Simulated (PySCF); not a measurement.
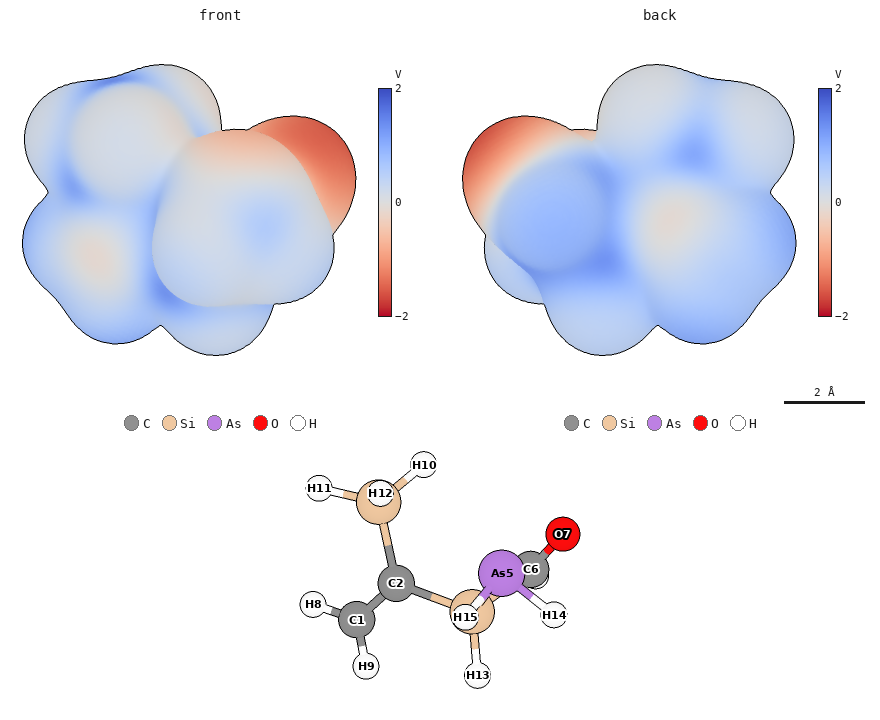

C3H9AsOSi2. The electrostatic potential painted on the density surface at 0.002 e/bohr³, seen from the front and from behind; the colour scale runs from red (negative) to blue (positive). The bare structure is drawn below in the same view.

Geometry: GFN2-xTB.

Method: CAM-B3LYP/def2-SVPD, SCF density, gas phase in PySCF 2.14.0.

```xyz
16

C    -1.2161   -1.1202    1.6514
C    -0.7854   -0.4667    0.5770
Si   -1.9540    0.0322   -0.8292
Si    1.0299    0.0685    0.4178
As    1.2643    2.1969   -0.4779
C     1.7479   -0.8665   -1.1059
O     2.0439   -0.2262   -2.0863
H    -2.2481   -1.4183    1.7678
H    -0.5625   -1.3906    2.4678
H    -1.4477   -0.5270   -2.0865
H    -3.2929   -0.4886   -0.5434
H    -1.9816    1.5020   -0.9000
H     1.7745   -0.4325    1.5950
H     2.7295    2.2193   -0.1749
H     0.9980    2.8918    0.8319
H     1.8926   -1.9650   -1.1161
```

Q: Where is the surface potential most negative and most positive?

A: The most negative region (about −1.5 V) lies over O7, the most positive (about +1.2 V) over Si3 and Si4. O7 is a likely acceptor of a hydrogen bond.

Q: How polar is the molecule by this calculation?

A: Its dipole moment is 2.99 D.

Cost: the TDDFT CAM-B3LYP/def2-SVPD run behind this (16 atoms in its input) took 2.7 min (wall time) on one thread of Arm Neoverse N1, with a peak memory of 1.2 GiB. The host was shared with other jobs.
